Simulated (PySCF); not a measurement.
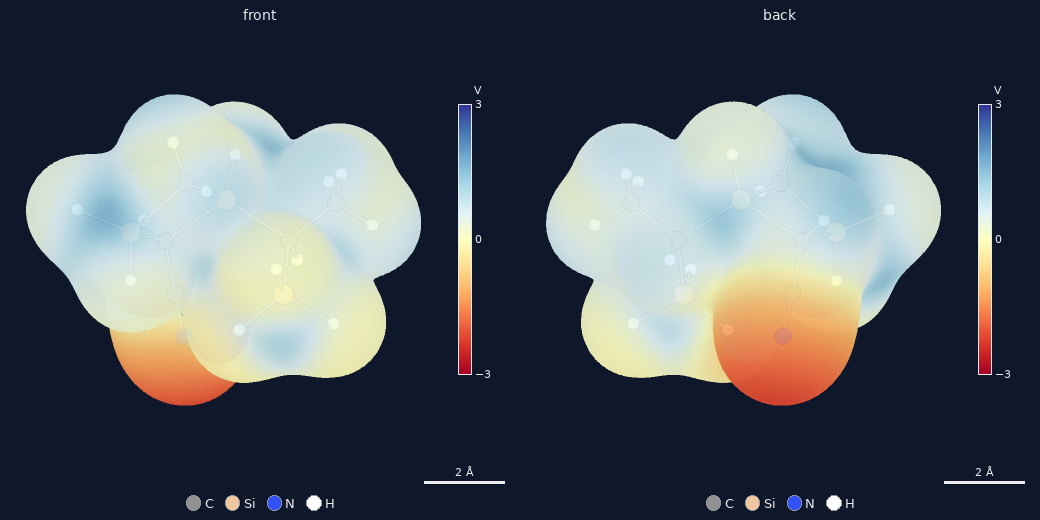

Figure 1: C₅H₁₃NSi₃. The molecular electrostatic potential painted on the density surface at 0.002 e/bohr³, seen from the front and from behind; red is negative and blue positive.

Geometry: GFN2-xTB.

Computed with PySCF 2.14.0, PBE0/pcSseg-1, SCF density, gas phase, non-relativistic.

```csv
atom,x (Å),y (Å),z (Å)
C,-2.3303,0.2216,1.4036
C,-1.2883,-0.4813,0.5319
Si,-1.6682,-0.2129,-1.3228
Si,0.4610,0.0298,1.0600
C,1.1526,1.6273,0.2510
Si,2.3862,0.6536,-0.8440
C,1.8945,-0.9240,0.1606
C,1.5249,-2.0588,-0.5874
N,1.1928,-2.9661,-1.2088
H,-3.3378,-0.0994,1.1443
H,-2.1702,0.0073,2.4593
H,-2.2784,1.3001,1.2702
H,-1.3704,-1.5578,0.7130
H,-1.6692,1.2302,-1.5998
H,-0.6821,-0.8825,-2.1619
H,-3.0174,-0.7225,-1.5890
H,0.6259,-0.0369,2.5235
H,1.6388,2.2940,0.9583
H,0.4304,2.2281,-0.2938
H,2.0199,0.5844,-2.2554
H,3.7995,1.0012,-0.6794
H,2.6754,-1.2157,0.8632
```

Where is the surface potential most negative and most positive?

Answer. The most negative region (about −2.1 V) lies over N9, the most positive (about +1.6 V) over Si4 and Si6. N9 is a likely acceptor of a hydrogen bond.

What dipole moment does the calculation give?

Answer. Its dipole moment is 4.52 D.

Run time: the PBE0/pcSseg-1 NMR shielding run behind this (22 atoms in its input) took 2.1 min of wall time on one thread of Arm Neoverse N1, with a peak memory of 1.1 GiB. The host was shared with other jobs, which can slow a run.
